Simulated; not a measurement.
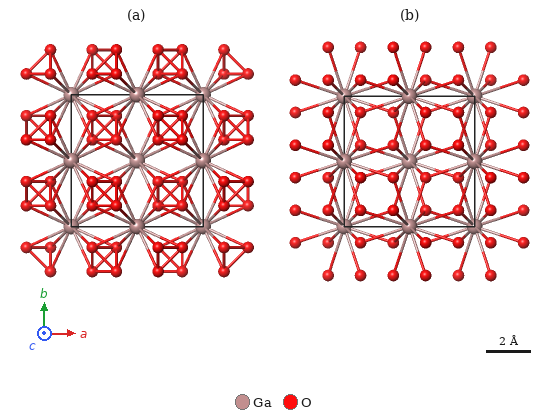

The structure of solid GaO4 (a generated structure, set up in F-43m) (coarse preliminary run) before (left) and after (right) a relaxation, at one scale.

Style: ball-and-stick. Shown: the conventional cell (4 times the calculation's cell), along the c axis. Lengths and directions refer to the drawn axes.

All numbers below come from an electronic-structure code, DFT PBE, scalar-relativistic, plane waves, PAW.

Input file:
```yaml
crystal:
  lattice:
    - [0.0, 3.0066828, 3.0066828]
    - [3.0066828, 0.0, 3.0066828]
    - [3.0066828, 3.0066828, 0.0]
  atoms:
    - { symbol: Ga, position: [0.5, 0.5, 0.5] }
    - { symbol: O, position: [0.84137504, 0.84137504, 0.84137504] }
    - { symbol: O, position: [0.84137504, 0.84137504, 0.47587487] }
    - { symbol: O, position: [0.84137504, 0.47587487, 0.84137504] }
    - { symbol: O, position: [0.47587487, 0.84137504, 0.84137504] }
basis:
  ecutwfc: 420
kpoints:
  mp_grid: { grid: [6, 6, 6] }
hamiltonian:
  xc: pbe
scf:
  occupations: { method: gaussian, width: 0.1 }
  lower_state_search: "off"
output:
  forces: true
  stress: true
  eigenvalues: true
relax:
  adjacent_minimum: "off"
  f_tol: 0.04
  max_steps: 70
  cell: { stress_tol: 0.4 }
```

Command:
```bash
dft run input.yaml --threads 1 --pin off --max-ram 2560MiB --backend cpu --events-out ev --progress --plain --runs-dir out
```

**Summarise the run.**

The largest moves relative to the cell, 0.35 Å, are those of O2, O3, O4 and O5. O2 goes along [1 −1 1]. Ga stays in place. Cell: a = b = c 6.013 → 5.946 Å (−1.1 %). Volume −3.3 %. Among the contacts that change: O2–O3 1.554 → 2.114 Å, Ga1–O2 2.456 → 2.466 Å. The space group stays F-43m (No. 216). Over 5 accepted moves (6 points after the start) the energy falls by 1395 meV per atom. The largest force component goes from 8.4 to 0.0015 eV/Å. The pressure goes from 57.21 to 0.02 GPa. The SCF was repeated once at an unchanged geometry on a basis and grid sized afresh for the cell, which shifted the energy by 1.8 meV per atom at most. The run took 14 s on 1 thread of Arm Neoverse V2, on a shared host, peak memory 0.32 GiB.

Limits of the set-up: an odd number of electrons was run without spin polarisation, which fails if the electron would localise.
